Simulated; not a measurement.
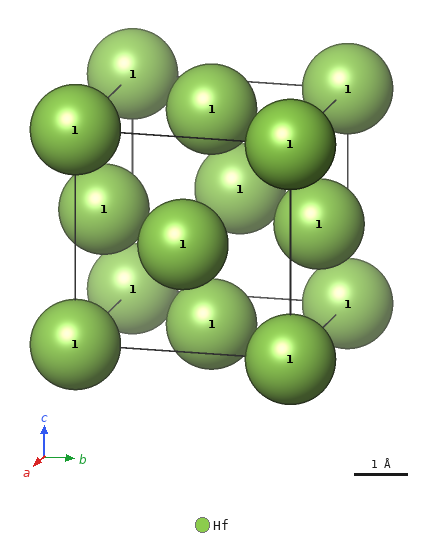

Figure 1. The structure as given in the input (spheres-only view of the cell 4 times as large as that of the calculation, set on its symmetry axes, seen slightly off an axis; atoms are numbered from 1 in the order of the input). An atom can appear more than once, as a periodic image.

Single-point calculation of Hf

- system: Hf (1 atom in the cell)
- method: DFT, LDA, PAW with the program's default frozen-core files, scalar-relativistic, no spin polarisation

Its volume is 0.93 times that of the source entry. It belongs to a series of runs on one base structure; here: volume scaled by 0.925, to set the pressure. Figures and captions count atoms from 1; the log counts them from 0 in places.

## Log
```
Engine: dft, aarch64-unknown-linux-gnu
Pseudopotentials: kind: paw
Pseudopotential: Hf, paw, valence charge 26, recommended cutoff 420 eV (normal), Hf.paw
Functional definition: SPW92
  exchange = slater_x
  correlation = pw_c
Crystal: 1 atoms, lattice volume = 19.205 Å³
Basis set: ecut = 420 eV, 339 PW (Γ)
Bands: 17, of which v1, the nominal top of the filled ones, is band 13 counted from 1 (12 counted from 0)
Symmetry: 48 space group operations
Space group: Fm-3m (ITA 225), of the structure as read, at distance tolerance 2.7e-5 Å
k-points: 145 of 4096
Non-local potential: Hf, projectors of the file, l = 0: 3, l = 1: 2, l = 2: 2, l = 3: 3
PAW form: soft (Blöchl's): semilocal exchange-correlation on the pseudo side does not see the compensation charge
PAW frozen core: Hf, regenerated for the run's functional, and the local potential with it (the file was generated under x = pbe(κ = 0.804, μ = 0.2195149727645171), c = pbe(β = 0.06672455060314922))
PAW one-centre angular grid: Hf, 590 points (default); XC on 64 Gauss nodes
Initial density: superposition of atomic densities (neutral atoms: chi_scale 0, normalization atom), corrected by the library's trained network
Initial wavefunctions: pseudopotential atomic-orbital guess
Functional: x = slater, c = lda
SCF iter   1: F=—  HF=-15476.770092 eV  |F-HF|=—  |Δ(HF+E_count)|=         —  Δρ=4.63e-3  dr2=1.45e-3  ethr=1.77e-3  ⟨swp⟩=5.2  Hψ=10918  notcnv=0
preconditioner: auto → none  [metal: Δε(μ)=0.029 eV  Ē_g=18.890 eV  σ=0.100 eV  W_gap=0.07  n_scr=8 (ndim 8)  ℏωp=41.5 eV  f_vac=0.000  D(μ)=1.26/eV (n_scr^D=14)  sad-step TF]
SCF iter   2: F=—  HF=-15476.769598 eV  |F-HF|=—  |Δ(HF+E_count)|=   4.94e-4  Δρ=2.78e-3  dr2=5.73e-4  ethr=5.59e-6  ⟨swp⟩=2.1  Hψ=4898  notcnv=0
SCF iter   3: F=—  HF=-15476.769568 eV  |F-HF|=—  |Δ(HF+E_count)|=   2.98e-5  Δρ=9.55e-4  dr2=6.86e-5  ethr=2.20e-6  ⟨swp⟩=2.2  Hψ=3577  notcnv=0
SCF iter   4: F=—  HF=-15476.769558 eV  |F-HF|=—  |Δ(HF+E_count)|=   9.74e-6  Δρ=6.12e-5  dr2=2.32e-7  ethr=2.64e-7  ⟨swp⟩=2.1  Hψ=4025  notcnv=0
SCF iter   5: F=—  HF=-15476.769558 eV  |F-HF|=—  |Δ(HF+E_count)|=   1.09e-7  Δρ=1.51e-5  dr2=1.59e-8  ethr=8.92e-10  ⟨swp⟩=2.2  Hψ=4386  notcnv=0
SCF iter   6: F=-15476.769558 eV  HF=-15476.769558 eV  |F-HF|=1.29e-9  |Δ(HF+E_count)|=   6.18e-8  Δρ=2.16e-6  dr2=8.90e-10  ethr=6.12e-11  ⟨swp⟩=5.5  Hψ=10826  notcnv=0
SCF 1 converged in 6 iterations: F = -15476.769558 eV  dr2 = 8.90e-10
  greatest PAW one-centre occupation: 0.998 electrons in one spin orbital (limit 2), on the Hf atom at site 0 (counted from 0), in its partial waves of l = 3
SCF converged after 6 iterations
Free energy (F): -15476.769558 eV
Harris-Foulkes:  -15476.769558 eV  (|F-HF|=1.29e-9)
Internal energy: -15476.728689 eV  (E = F + TS)
E sigma→0 (E₀):  -15476.749124 eV
Entropy (-TS):   -0.040868 eV (-40.868 meV/atom)
Fermi energy:    22.968129 eV
--- Per-component energies (eV) ---
  E_band       = 126.577049
  E_kinetic    = 431.356439
  E_local      = -4670.010368  (includes V_loc(G=0)·N_el)
  E_nonlocal   = -1232.103151
  E_hartree    = 2228.255304
  E_xc         = -299.901875
  E_vxc        = -269.560456  (∫ρ·V_xc dr)
  E_paw        = -6687.416203  (= ΣΔE_a)
  E_vpaw       = 1410.381529  (= ΣTr[D̂ρ^β])
  E_aug_tail   = -0.000001  (compensation charges beyond the density's cutoff)
  E_ewald      = -5249.366077
  E_core_change = 2.457243  (= ΣΔE_core)
  E_smearing   = -0.040868  (= −TS)
  E_closure    = -0.000000  (closes the sum)
  Σ components = -15476.769558   (vs F -15476.769558, Δ=0.00e0)
--- Forces (eV/Å), atoms counted from 1 ---
  atom   1  Hf    -0.00000000     0.00000000    -0.00000000
  max |Σ_I F_I| component: 6.25e-31 eV/Å
--- Stress (GPa, compression-positive) ---
       10.233088       0.000000       0.000000
        0.000000      10.233088       0.000000
        0.000000      -0.000000      10.233088
  P = ⅓ Tr σ = 10.2331 GPa (102.331 kbar)
--- Band table (eV; the first three rows and the last of 145) ---
  k-point 0: bands = ["-38.4518", "-6.5323", "-6.5323", "-6.5323", "11.5550", "11.6015", "11.6015", "11.6015", "11.7122", "11.7122", "11.7122", "15.2860", "24.3035", "24.3035", "24.3035", "27.6391", "27.6391"]
  k-point 1: bands = ["-38.4471", "-6.5886", "-6.5391", "-6.5391", "11.5582", "11.6006", "11.6039", "11.6039", "11.7078", "11.7078", "11.7124", "15.4517", "24.1446", "24.3844", "24.3844", "27.5465", "27.5465"]
  k-point 2: bands = ["-38.4338", "-6.7463", "-6.5583", "-6.5583", "11.5664", "11.5989", "11.6106", "11.6106", "11.6956", "11.6956", "11.7128", "15.9252", "23.7519", "24.5846", "24.5846", "27.3540", "27.3540"]
  k-point 144: bands = ["-38.2864", "-7.4112", "-7.4112", "-7.0351", "11.6139", "11.6139", "11.6179", "11.6522", "11.6522", "11.6557", "11.6854", "20.7381", "22.5403", "22.5403", "25.7538", "31.0711", "33.8259"]
```

This output came from the following input.

## Input
```yaml
crystal:
  lattice:
    - [0.0, 2.1254843885, 2.1254843885]
    - [2.1254843885, 0.0, 2.1254843885]
    - [2.1254843885, 2.1254843885, 0.0]
  atoms:
    - { symbol: Hf, position: [0.0, 0.0, 0.0] }
kpoints:
  mp_grid: { grid: [16, 16, 16] }
scf:
  occupations: { method: fermi_dirac, width: 0.1 }
hamiltonian:
  xc: lda
  pseudopotentials: { kind: paw }
output:
  forces: true
  stress: true
  eigenvalues: true
```

Run as:
```bash
dft run input.yaml --threads 1 --pin off --max-ram 3584MiB --backend cpu --events-out ev --progress --plain --runs-dir out
```

## Key numbers

- outcome: converged
- space group (tolerance 0.01 Å): Fm-3m (225)
- electrons treated: 26
- free energy: −15476.7696 eV
- Fermi energy: 22.968 eV
- pressure: 10.23 GPa
- largest force (length of the vector): under 0.001 eV/Å
- hardware: 1 thread of Arm Neoverse V2, 24 GiB of memory available, shared host
- wall time: 2.6 s
- peak memory: 0.31 GiB

Spin–orbit coupling is left out, which matters for Hf. The cell is under a pressure of 10.2 GPa at this level, so it is not at its equilibrium volume.
